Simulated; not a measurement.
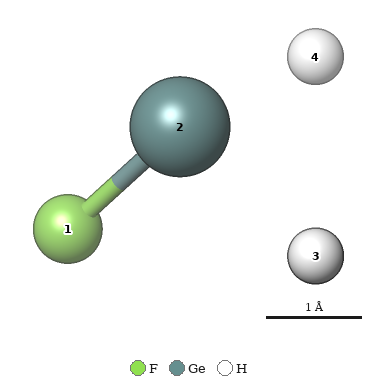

The structure as given in the input (ball-and-stick view, seen at an oblique angle; atoms are numbered from 1 in the order of the input). Sticks mark near contacts. Bond lengths as drawn: F–Ge 1.87 Å.

# Single-point calculation, with input and output: GeH2F (charge −1)

System: GeH2F, charge −1.
Method: B2PLYP/aug-pcseg-1, RKS.

Input file:
```yaml
basis:
  gaussian:
    orbitals: aug-pcseg-1.json
    ghost_atoms: [{symbol: Li, position_ang: [-0.403010, 1.408110, -5.297490]}, {symbol: K, position_ang: [0.570640, 0.367780, -2.954800]}]
crystal:
  periodic: [false, false, false]
  atoms:
    - {symbol: F, position_ang: [-0.069850, -0.700610, 3.267420]}
    - {symbol: Ge, position_ang: [0.594640, -0.654800, 1.516970]}
    - {symbol: H, position_ang: [-1.032810, -1.316530, 0.267690]}
    - {symbol: H, position_ang: [0.387520, 1.395430, 0.879690]}
total_charge: -1
hamiltonian:
  xc: {name: B2PLYP}
correlation:
  frozen_orbitals: {F: 1, Ge: 9, H: 0}
```

Run on 1 thread of Intel Xeon @ 2.50GHz (Skylake/Cascade Lake), 189 GiB of memory available, shared host.

Command:
```bash
dft run in.yaml --threads 1 --pin off --max-ram 2610MiB --events-out events.jsonl --progress --plain --runs-dir runs
```

What the program printed:
```
Functional definition: B2PLYP
  name "B2PLYP"
  parameter a = 0.53
  parameter c = 0.27
  exchange = (1 - a)*b88_x + a*exact_x
  correlation = (1 - c)*lyp_c + c*(mp2_os + mp2_ss)
1018 factors; integrals over basis functions are off by at most 1.0e-3 eV
mean field evaluation 1: about -59240.7819 eV, gradient 3.7e1 eV
mean field evaluation 2: about -59240.8061 eV, gradient 3.7e1 eV
mean field evaluation 4: about -59244.1476 eV, gradient 2.7e0 eV
mean field evaluation 8: about -59244.1811 eV, gradient 1.5e-1 eV
mean field evaluation 16: about -59244.1813 eV, gradient 6.8e-5 eV
mean field -59244.18125454 eV, -2177.1835039560 hartree, gradient 4.7e-6 eV, S^2 0.000000; 0 other end points of the search recorded, 0 dependent functions left out
10 core orbitals not correlated: weight in the atoms' cores, before any rotation towards them, 1.000 or more for the frozen orbitals, at most 0.000 for the correlated occupied ones
reference -59244.18144074 eV, -2177.1835107986 hartree; 12, 12 occupied and 101, 101 virtual orbitals, 1018 factors
second order -11.14149091 eV of doubles, -0.00000000 eV of singles
Total energy: -59247.18964328 eV, -2177.2940602031 hartree
```

Summary:

```json
{"quantity": "outcome", "value": "converged"}
{"quantity": "total energy", "value": "−2177.294060 hartree"}
{"quantity": "SCF energy", "value": "−2177.183511 hartree"}
{"quantity": "basis functions", "value": "123"}
{"quantity": "SCF solution under orbital rotations", "value": "stable"}
{"quantity": "wall time", "value": "16 s"}
{"quantity": "peak memory", "value": "0.24 GiB"}
```
